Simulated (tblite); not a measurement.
## Run report: C₃H₄AgN₂ (charge +1), geometry relaxation (part 1 of 2)

System: C₃H₄AgN₂, charge +1.
Method: GFN2-xTB geometry optimisation, gas phase (tblite 0.8.0).

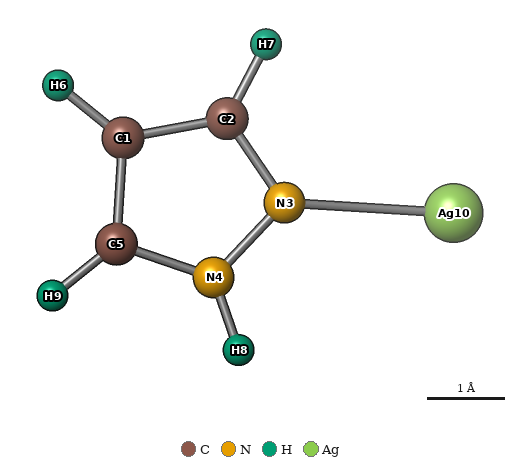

The input geometry (ball-and-stick view, seen on its broad side; atoms are numbered from 1 in the order of the input). Sticks mark near contacts. Bond lengths as drawn: Ag–N 2.25 Å, C–C 1.39 to 1.40 Å, C–H 1.07 to 1.10 Å, C–N 1.33 to 1.34 Å, H–N 1.01 Å and N–N 1.35 Å.

## Input
```
{"job": {"kind": "relax", "xc": "GFN2-xTB", "basis": "xTB"}, "charge": 1, "multiplicity": 1}
C      0.186400     0.994600     0.090000
C      1.211100     0.086100    -0.124900
N      0.787300    -1.172100    -0.203500
N     -0.550400    -1.039200    -0.101300
C     -0.972100     0.215300     0.114000
H      0.220700     2.077700     0.206600
H      2.292000     0.279100    -0.182300
H     -1.108900    -1.877300    -0.122800
H     -2.012400     0.460800     0.221000
Ag     2.023000    -2.940000    -0.839300
```

The first line tells a small driver script what to run in tblite; the rest is the geometry in Å.

Run on 1 CPU thread, shared host.

Launch command:
```bash
OMP_NUM_THREADS=1 python <driver script> task.json out
```

## What the program printed
```
step      E/eV     max force
  0    -483.50303    2.019
  1    -483.56061    0.849
  2    -483.58468    0.367
  3    -483.59905    0.260
  4    -483.60267    0.227
  5    -483.60755    0.137
  6    -483.60979    0.136
  7    -483.61093    0.081
  8    -483.61152    0.072
  9    -483.61181    0.037
 10    -483.61194    0.035
 11    -483.61205    0.041
 12    -483.61224    0.045
 13    -483.61255    0.058
 14    -483.61290    0.070
 15    -483.61323    0.058
 16    -483.61355    0.055
 17    -483.61389    0.063
 18    -483.61424    0.062
 19    -483.61459    0.075
 20    -483.61494    0.062
 21    -483.61526    0.056
 22    -483.61551    0.048
 23    -483.61563    0.022
 24    -483.61568    0.017
 25    -483.61572    0.018
 26    -483.61576    0.023
 27    -483.61580    0.021
 28    -483.61584    0.018
 29    -483.61587    0.016
 30    -483.61589    0.015
 31    -483.61592    0.018
 32    -483.61596    0.019
 33    -483.61599    0.016
 34    -483.61603    0.019
 35    -483.61607    0.017
 36    -483.61610    0.013
 37    -483.61612    0.014
 38    -483.61613    0.014
 39    -483.61615    0.013
 40    -483.61616    0.013
 41    -483.61617    0.007
```

## Trajectory as extended XYZ (Å, eV, eV/Å), 42 frames, from step=0 to step=41
```
10
Properties=species:S:1:pos:R:3:forces:R:3 step=0 energy=-483.50303
C     0.1864    0.9946    0.0900   -0.7520   0.2830   0.0620
C     1.2111    0.0861   -0.1249    1.8860   0.6980   0.1790
N     0.7873   -1.1721   -0.2035   -0.7670   0.5890  -0.2650
N    -0.5504   -1.0392   -0.1013   -0.6260  -0.8550   0.2310
C    -0.9721    0.2153    0.1140    1.0510  -0.1890  -0.3420
H     0.2207    2.0777    0.2066    0.1770  -0.6920  -0.0720
H     2.2920    0.2791   -0.1823   -0.6500   0.0470   0.0300
H    -1.1089   -1.8773   -0.1228   -0.3640  -0.0880   0.0410
H    -2.0124    0.4608    0.2210    0.1660  -0.0010   0.0330
Ag    2.0230   -2.9400   -0.8393   -0.1210   0.2080   0.1030
10
Properties=species:S:1:pos:R:3:forces:R:3 step=1 energy=-483.56061
C     0.1756    0.9986    0.0909    0.5050  -0.3290  -0.1170
C     1.2381    0.0961   -0.1224   -0.7990   0.1150   0.2630
N     0.7764   -1.1637   -0.2073    0.0350   0.6430  -0.2440
N    -0.5593   -1.0514   -0.0980    0.1320   0.1140   0.1840
C    -0.9571    0.2126    0.1091   -0.2290  -0.2040  -0.1720
H     0.2232    2.0678    0.2055    0.0880  -0.2560  -0.0150
H     2.2827    0.2798   -0.1818    0.4260   0.2110  -0.0200
H    -1.1141   -1.8785   -0.1223   -0.5640  -0.4500   0.0260
H    -2.0100    0.4608    0.2215    0.5390  -0.0600  -0.0110
Ag    2.0213   -2.9371   -0.8378   -0.1320   0.2170   0.1070
10
Properties=species:S:1:pos:R:3:forces:R:3 step=2 energy=-483.58468
C     0.1795    0.9954    0.0896    0.1370  -0.1300  -0.0450
C     1.2341    0.0997   -0.1185   -0.2290   0.1550   0.1430
N     0.7744   -1.1538   -0.2112    0.0870   0.1400  -0.2240
N    -0.5597   -1.0527   -0.0950   -0.0580  -0.1190   0.1150
C    -0.9566    0.2095    0.1059   -0.1070  -0.0820  -0.1160
H     0.2249    2.0624    0.2051    0.0800  -0.1730  -0.0060
H     2.2859    0.2825   -0.1820    0.1870   0.1690  -0.0010
H    -1.1223   -1.8844   -0.1218   -0.3250  -0.1680   0.0250
H    -2.0028    0.4600    0.2214    0.3640  -0.0170  -0.0010
Ag    2.0192   -2.9337   -0.8361   -0.1340   0.2250   0.1090
10
Properties=species:S:1:pos:R:3:forces:R:3 step=3 energy=-483.59905
C     0.1821    0.9917    0.0881   -0.1890   0.0170   0.0230
C     1.2327    0.1076   -0.1127    0.1320  -0.1250  -0.0420
N     0.7736   -1.1448   -0.2196    0.0570  -0.1870  -0.1130
N    -0.5635   -1.0593   -0.0900    0.0540  -0.0170   0.0050
C    -0.9559    0.2055    0.1005    0.1330  -0.1260  -0.0510
H     0.2282    2.0536    0.2046    0.0500   0.0150   0.0170
H     2.2901    0.2883   -0.1820    0.0020   0.1380   0.0190
H    -1.1352   -1.8913   -0.1208   -0.1290   0.0070   0.0150
H    -1.9897    0.4593    0.2215    0.0090   0.0690   0.0260
Ag    2.0144   -2.9256   -0.8322   -0.1190   0.2090   0.1000
10
Properties=species:S:1:pos:R:3:forces:R:3 step=4 energy=-483.60267
C     0.1802    0.9907    0.0880   -0.0380  -0.0160   0.0100
C     1.2337    0.1074   -0.1117    0.0920  -0.0970  -0.0710
N     0.7742   -1.1446   -0.2235    0.0590  -0.1970  -0.0610
N    -0.5632   -1.0608   -0.0886    0.0280  -0.1970  -0.0540
C    -0.9537    0.2023    0.0982   -0.0110  -0.0160   0.0080
H     0.2299    2.0514    0.2047    0.0310   0.0480   0.0230
H     2.2915    0.2920   -0.1817   -0.0350   0.1170   0.0210
H    -1.1409   -1.8934   -0.1204   -0.0190   0.1220   0.0130
H    -1.9861    0.4602    0.2219   -0.0060   0.0540   0.0210
Ag    2.0113   -2.9203   -0.8296   -0.1000   0.1830   0.0900
10
Properties=species:S:1:pos:R:3:forces:R:3 step=5 energy=-483.60755
C     0.1785    0.9882    0.0879    0.1000  -0.0620  -0.0070
C     1.2353    0.1052   -0.1117    0.0290  -0.0710  -0.1050
N     0.7763   -1.1476   -0.2304    0.0180  -0.1190   0.0310
N    -0.5620   -1.0678   -0.0878    0.0260  -0.0360  -0.0900
C    -0.9520    0.1976    0.0953    0.0010  -0.0440   0.0470
H     0.2329    2.0494    0.2054    0.0050   0.0200   0.0210
H     2.2932    0.3000   -0.1809   -0.0930   0.0660   0.0180
H    -1.1497   -1.8938   -0.1193    0.0400   0.1030   0.0000
H    -1.9804    0.4624    0.2230   -0.0770   0.0330   0.0200
Ag    2.0047   -2.9086   -0.8239   -0.0490   0.1110   0.0640
10
Properties=species:S:1:pos:R:3:forces:R:3 step=6 energy=-483.60979
C     0.1792    0.9859    0.0877    0.1250  -0.0520  -0.0130
C     1.2362    0.1022   -0.1139   -0.0150  -0.0330  -0.0840
N     0.7780   -1.1519   -0.2329   -0.0190  -0.0100   0.0570
N    -0.5605   -1.0706   -0.0892    0.0020  -0.0170  -0.0860
C    -0.9509    0.1941    0.0948   -0.0300   0.0280   0.0590
H     0.2344    2.0491    0.2062    0.0000  -0.0580   0.0120
H     2.2924    0.3051   -0.1801   -0.0750   0.0340   0.0070
H    -1.1531   -1.8922   -0.1189    0.0460   0.0600  -0.0070
H    -1.9796    0.4643    0.2239   -0.0230  -0.0080   0.0100
Ag    2.0006   -2.9009   -0.8200   -0.0100   0.0550   0.0440
10
Properties=species:S:1:pos:R:3:forces:R:3 step=7 energy=-483.61093
C     0.1812    0.9841    0.0875    0.0550  -0.0470  -0.0120
C     1.2366    0.0997   -0.1167   -0.0280   0.0010  -0.0470
N     0.7785   -1.1545   -0.2332   -0.0300   0.0240   0.0410
N    -0.5595   -1.0718   -0.0915   -0.0270   0.0500  -0.0510
C    -0.9506    0.1928    0.0957    0.0080   0.0380   0.0390
H     0.2352    2.0479    0.2068    0.0080  -0.0800   0.0080
H     2.2907    0.3082   -0.1796   -0.0310   0.0150  -0.0050
H    -1.1539   -1.8904   -0.1188    0.0230   0.0030  -0.0120
H    -1.9798    0.4651    0.2245    0.0080  -0.0240   0.0080
Ag    1.9984   -2.8960   -0.8172    0.0130   0.0210   0.0320
10
Properties=species:S:1:pos:R:3:forces:R:3 step=8 energy=-483.61152
C     0.1829    0.9824    0.0872    0.0000   0.0020  -0.0050
C     1.2365    0.0984   -0.1190   -0.0090  -0.0020  -0.0170
N     0.7782   -1.1557   -0.2325   -0.0320   0.0260   0.0110
N    -0.5596   -1.0713   -0.0936   -0.0310   0.0500  -0.0220
C    -0.9501    0.1930    0.0969   -0.0040   0.0250   0.0160
H     0.2357    2.0459    0.2073    0.0180  -0.0690   0.0080
H     2.2892    0.3100   -0.1795    0.0040   0.0060  -0.0140
H    -1.1537   -1.8894   -0.1190    0.0050  -0.0190  -0.0120
H    -1.9799    0.4650    0.2250    0.0270  -0.0240   0.0090
Ag    1.9976   -2.8934   -0.8153    0.0230   0.0050   0.0260
10
Properties=species:S:1:pos:R:3:forces:R:3 step=9 energy=-483.61181
C     0.1839    0.9816    0.0869   -0.0310  -0.0130  -0.0030
C     1.2364    0.0978   -0.1205   -0.0060   0.0070   0.0030
N     0.7774   -1.1557   -0.2319   -0.0250   0.0070  -0.0150
N    -0.5604   -1.0703   -0.0952   -0.0270   0.0250  -0.0040
C    -0.9500    0.1935    0.0978    0.0120   0.0170  -0.0030
H     0.2363    2.0436    0.2077    0.0240  -0.0140   0.0120
H     2.2884    0.3110   -0.1797    0.0220  -0.0010  -0.0190
H    -1.1535   -1.8891   -0.1194   -0.0010  -0.0170  -0.0110
H    -1.9794    0.4645    0.2255    0.0070  -0.0110   0.0140
Ag    1.9977   -2.8919   -0.8138    0.0250   0.0000   0.0240
10
Properties=species:S:1:pos:R:3:forces:R:3 step=10 energy=-483.61194
C     0.1839    0.9810    0.0868   -0.0160   0.0230   0.0020
C     1.2363    0.0978   -0.1211    0.0080  -0.0080   0.0050
N     0.7765   -1.1555   -0.2319   -0.0140  -0.0030  -0.0240
N    -0.5612   -1.0696   -0.0959   -0.0120   0.0030   0.0010
C    -0.9498    0.1941    0.0981   -0.0180  -0.0050  -0.0080
H     0.2370    2.0423    0.2081    0.0230   0.0060   0.0130
H     2.2885    0.3114   -0.1801    0.0130  -0.0060  -0.0190
H    -1.1534   -1.8893   -0.1197   -0.0030  -0.0090  -0.0100
H    -1.9791    0.4641    0.2259   -0.0050  -0.0010   0.0160
Ag    1.9981   -2.8912   -0.8126    0.0250  -0.0010   0.0240
10
Properties=species:S:1:pos:R:3:forces:R:3 step=11 energy=-483.61205
C     0.1837    0.9809    0.0866   -0.0030   0.0020   0.0020
C     1.2363    0.0976   -0.1214    0.0000  -0.0030   0.0050
N     0.7756   -1.1553   -0.2325   -0.0030  -0.0090  -0.0270
N    -0.5621   -1.0691   -0.0964   -0.0010  -0.0170   0.0000
C    -0.9501    0.1945    0.0982   -0.0100  -0.0040  -0.0100
H     0.2380    2.0414    0.2086    0.0210   0.0320   0.0150
H     2.2887    0.3116   -0.1808    0.0010  -0.0110  -0.0180
H    -1.1534   -1.8896   -0.1202   -0.0030   0.0010  -0.0090
H    -1.9789    0.4637    0.2266   -0.0240   0.0080   0.0180
Ag    1.9990   -2.8907   -0.8113    0.0230   0.0000   0.0240
10
Properties=species:S:1:pos:R:3:forces:R:3 step=12 energy=-483.61224
C     0.1834    0.9807    0.0865    0.0210   0.0060   0.0060
C     1.2361    0.0973   -0.1219   -0.0050  -0.0040  -0.0020
N     0.7741   -1.1552   -0.2339    0.0140  -0.0100  -0.0260
N    -0.5635   -1.0685   -0.0973    0.0160  -0.0320  -0.0030
C    -0.9506    0.1950    0.0982   -0.0160  -0.0100  -0.0070
H     0.2400    2.0407    0.2099    0.0130   0.0400   0.0150
H     2.2891    0.3118   -0.1823   -0.0230  -0.0180  -0.0150
H    -1.1536   -1.8901   -0.1211   -0.0070   0.0110  -0.0090
H    -1.9791    0.4634    0.2280   -0.0340   0.0170   0.0170
Ag    2.0008   -2.8899   -0.8087    0.0220   0.0000   0.0240
10
Properties=species:S:1:pos:R:3:forces:R:3 step=13 energy=-483.61255
C     0.1831    0.9805    0.0864    0.0360  -0.0050   0.0130
C     1.2357    0.0965   -0.1229   -0.0180   0.0030  -0.0130
N     0.7719   -1.1554   -0.2368    0.0310  -0.0050  -0.0200
N    -0.5656   -1.0679   -0.0990    0.0320  -0.0400  -0.0050
C    -0.9517    0.1956    0.0980   -0.0060  -0.0090   0.0000
H     0.2439    2.0400    0.2124   -0.0010   0.0400   0.0120
H     2.2893    0.3117   -0.1853   -0.0490  -0.0290  -0.0110
H    -1.1540   -1.8908   -0.1229   -0.0130   0.0220  -0.0090
H    -1.9801    0.4631    0.2309   -0.0320   0.0230   0.0130
Ag    2.0044   -2.8883   -0.8034    0.0200  -0.0020   0.0220
10
Properties=species:S:1:pos:R:3:forces:R:3 step=14 energy=-483.61290
C     0.1831    0.9802    0.0866    0.0340  -0.0040   0.0210
C     1.2349    0.0955   -0.1245   -0.0260   0.0110  -0.0230
N     0.7695   -1.1558   -0.2409    0.0380   0.0040  -0.0120
N    -0.5676   -1.0675   -0.1014    0.0370  -0.0310  -0.0050
C    -0.9531    0.1963    0.0980    0.0050  -0.0100   0.0090
H     0.2488    2.0396    0.2158   -0.0180   0.0200   0.0070
H     2.2886    0.3111   -0.1893   -0.0600  -0.0350  -0.0080
H    -1.1549   -1.8913   -0.1255   -0.0210   0.0300  -0.0110
H    -1.9818    0.4631    0.2348   -0.0080   0.0230   0.0040
Ag    2.0094   -2.8863   -0.7961    0.0190  -0.0060   0.0190
10
Properties=species:S:1:pos:R:3:forces:R:3 step=15 energy=-483.61323
C     0.1833    0.9800    0.0872    0.0110  -0.0040   0.0250
C     1.2337    0.0945   -0.1267   -0.0260   0.0160  -0.0280
N     0.7678   -1.1562   -0.2452    0.0270   0.0100  -0.0060
N    -0.5691   -1.0673   -0.1038    0.0280  -0.0090  -0.0020
C    -0.9543    0.1968    0.0981    0.0190  -0.0100   0.0190
H     0.2533    2.0395    0.2193   -0.0330  -0.0050   0.0010
H     2.2870    0.3099   -0.1935   -0.0470  -0.0330  -0.0070
H    -1.1561   -1.8913   -0.1282   -0.0260   0.0320  -0.0120
H    -1.9835    0.4634    0.2388    0.0260   0.0150  -0.0060
Ag    2.0148   -2.8844   -0.7885    0.0190  -0.0110   0.0160
10
Properties=species:S:1:pos:R:3:forces:R:3 step=16 energy=-483.61355
C     0.1835    0.9799    0.0882   -0.0150  -0.0010   0.0230
C     1.2322    0.0938   -0.1291   -0.0150   0.0140  -0.0250
N     0.7668   -1.1565   -0.2493    0.0070   0.0110  -0.0020
N    -0.5698   -1.0674   -0.1060    0.0090   0.0120   0.0030
C    -0.9550    0.1969    0.0985    0.0260  -0.0090   0.0260
H     0.2567    2.0394    0.2225   -0.0430  -0.0230  -0.0010
H     2.2847    0.3082   -0.1973   -0.0140  -0.0220  -0.0080
H    -1.1577   -1.8906   -0.1310   -0.0260   0.0280  -0.0140
H    -1.9845    0.4640    0.2423    0.0530   0.0050  -0.0130
Ag    2.0199   -2.8829   -0.7814    0.0180  -0.0140   0.0140
10
Properties=species:S:1:pos:R:3:forces:R:3 step=17 energy=-483.61389
C     0.1835    0.9797    0.0897   -0.0310   0.0020   0.0150
C     1.2305    0.0936   -0.1320    0.0030   0.0070  -0.0160
N     0.7660   -1.1565   -0.2533   -0.0160   0.0060  -0.0030
N    -0.5703   -1.0674   -0.1080   -0.0110   0.0260   0.0080
C    -0.9551    0.1968    0.0995    0.0250  -0.0070   0.0290
H     0.2590    2.0391    0.2256   -0.0500  -0.0290  -0.0010
H     2.2822    0.3060   -0.2013    0.0260  -0.0060  -0.0120
H    -1.1599   -1.8892   -0.1339   -0.0230   0.0200  -0.0160
H    -1.9845    0.4649    0.2453    0.0610  -0.0030  -0.0150
Ag    2.0254   -2.8819   -0.7742    0.0160  -0.0150   0.0120
10
Properties=species:S:1:pos:R:3:forces:R:3 step=18 energy=-483.61424
C     0.1833    0.9795    0.0916   -0.0260   0.0020   0.0030
C     1.2286    0.0936   -0.1353    0.0240  -0.0050  -0.0040
N     0.7650   -1.1564   -0.2577   -0.0310  -0.0030  -0.0060
N    -0.5709   -1.0673   -0.1099   -0.0260   0.0270   0.0120
C    -0.9549    0.1965    0.1011    0.0170  -0.0030   0.0280
H     0.2604    2.0383    0.2288   -0.0540  -0.0200   0.0020
H     2.2798    0.3034   -0.2057    0.0590   0.0120  -0.0150
H    -1.1627   -1.8873   -0.1374   -0.0180   0.0100  -0.0180
H    -1.9833    0.4657    0.2482    0.0440  -0.0060  -0.0110
Ag    2.0314   -2.8811   -0.7663    0.0110  -0.0140   0.0110
10
Properties=species:S:1:pos:R:3:forces:R:3 step=19 energy=-483.61459
C     0.1829    0.9791    0.0936   -0.0010  -0.0010  -0.0090
C     1.2272    0.0935   -0.1388    0.0380  -0.0160   0.0080
N     0.7633   -1.1562   -0.2625   -0.0300  -0.0110  -0.0100
N    -0.5720   -1.0669   -0.1117   -0.0280   0.0150   0.0130
C    -0.9544    0.1962    0.1033    0.0050   0.0040   0.0220
H     0.2607    2.0371    0.2322   -0.0530  -0.0010   0.0060
H     2.2784    0.3011   -0.2106    0.0690   0.0230  -0.0180
H    -1.1660   -1.8851   -0.1413   -0.0130   0.0000  -0.0190
H    -1.9813    0.4666    0.2511    0.0070  -0.0020  -0.0020
Ag    2.0379   -2.8804   -0.7579    0.0040  -0.0100   0.0100
10
Properties=species:S:1:pos:R:3:forces:R:3 step=20 energy=-483.61494
C     0.1829    0.9786    0.0953    0.0310  -0.0060  -0.0160
C     1.2264    0.0931   -0.1422    0.0410  -0.0220   0.0160
N     0.7612   -1.1561   -0.2675   -0.0150  -0.0140  -0.0120
N    -0.5736   -1.0664   -0.1134   -0.0170  -0.0030   0.0120
C    -0.9539    0.1960    0.1059   -0.0050   0.0110   0.0110
H     0.2602    2.0358    0.2358   -0.0470   0.0160   0.0090
H     2.2782    0.2993   -0.2158    0.0540   0.0240  -0.0180
H    -1.1696   -1.8829   -0.1457   -0.0080  -0.0050  -0.0180
H    -1.9793    0.4674    0.2541   -0.0310   0.0050   0.0080
Ag    2.0444   -2.8797   -0.7491   -0.0030  -0.0050   0.0100
10
Properties=species:S:1:pos:R:3:forces:R:3 step=21 energy=-483.61526
C     0.1834    0.9779    0.0966    0.0510  -0.0100  -0.0160
C     1.2263    0.0922   -0.1452    0.0300  -0.0200   0.0170
N     0.7587   -1.1564   -0.2725    0.0060  -0.0110  -0.0080
N    -0.5756   -1.0658   -0.1149    0.0010  -0.0160   0.0080
C    -0.9534    0.1961    0.1086   -0.0110   0.0140  -0.0020
H     0.2589    2.0347    0.2395   -0.0350   0.0220   0.0090
H     2.2790    0.2981   -0.2213    0.0230   0.0160  -0.0170
H    -1.1733   -1.8810   -0.1502   -0.0020  -0.0070  -0.0170
H    -1.9780    0.4682    0.2571   -0.0520   0.0120   0.0160
Ag    2.0506   -2.8790   -0.7403   -0.0100  -0.0010   0.0090
```

Run time: the GFN2-xTB geometry optimisation behind this (10 atoms in its input) took 0.27 s of wall time on one thread of Arm Neoverse N1. The machine was shared with other jobs, which can slow a run.
